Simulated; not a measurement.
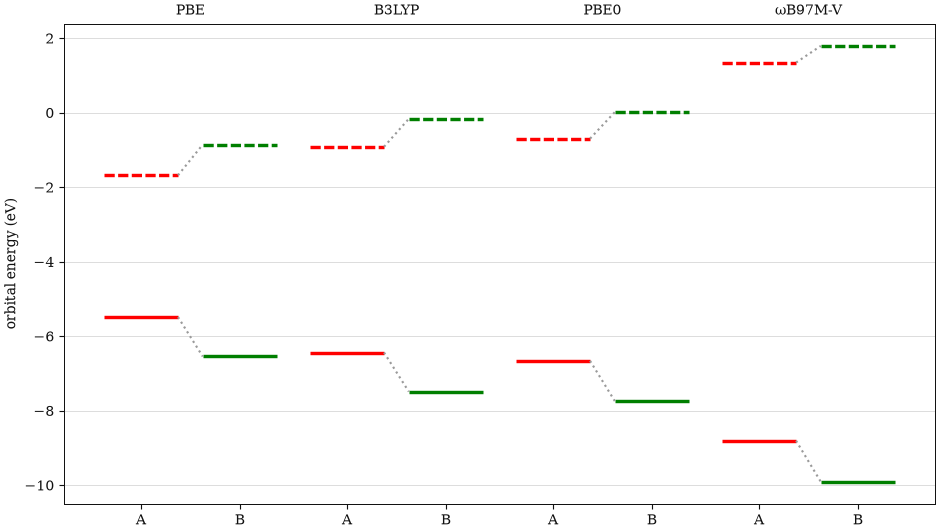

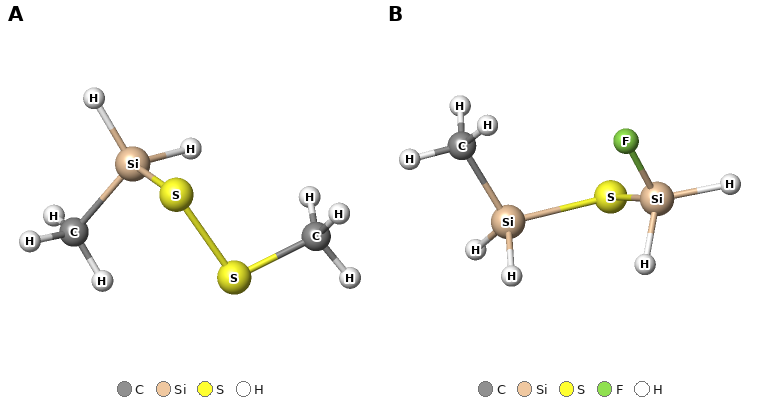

One change: A, C₂H₈S₂Si (SMILES C[SiH2]SSC), becomes B, CH₇FSSi₂ (SMILES C[SiH2]S[SiH2]F). CH₃S (bound through S) on S is replaced by SiH₂F (bound through Si). HOMO (solid) and LUMO (dashed) computed in def2-TZVPP at PBE0-D4/def2-TZVP geometries, both minima by their frequencies, gas phase. Empty levels above zero depend strongly on the basis.

> What does the change do to HOMO and LUMO?

PBE: the HOMO falls by 1.06 eV, the LUMO rises by 0.82 eV, and the separation goes from 3.81 to 5.69 eV. B3LYP: the HOMO falls by 1.05 eV, the LUMO rises by 0.75 eV, and the separation goes from 5.53 to 7.32 eV. PBE0: the HOMO falls by 1.08 eV, the LUMO rises by 0.71 eV, and the separation goes from 5.97 to 7.76 eV. ωB97M-V: the HOMO falls by 1.10 eV, the LUMO rises by 0.45 eV, and the separation goes from 10.15 to 11.70 eV.

> Do the functionals agree on the effect?

They agree on the direction for both levels; the HOMO shift lies between −1.10 and −1.05 eV and the LUMO shift between 0.45 and 0.82 eV, while the separations themselves differ by up to 6.3 eV between functionals.

Known limits of this run: one conformer of each flexible molecule.
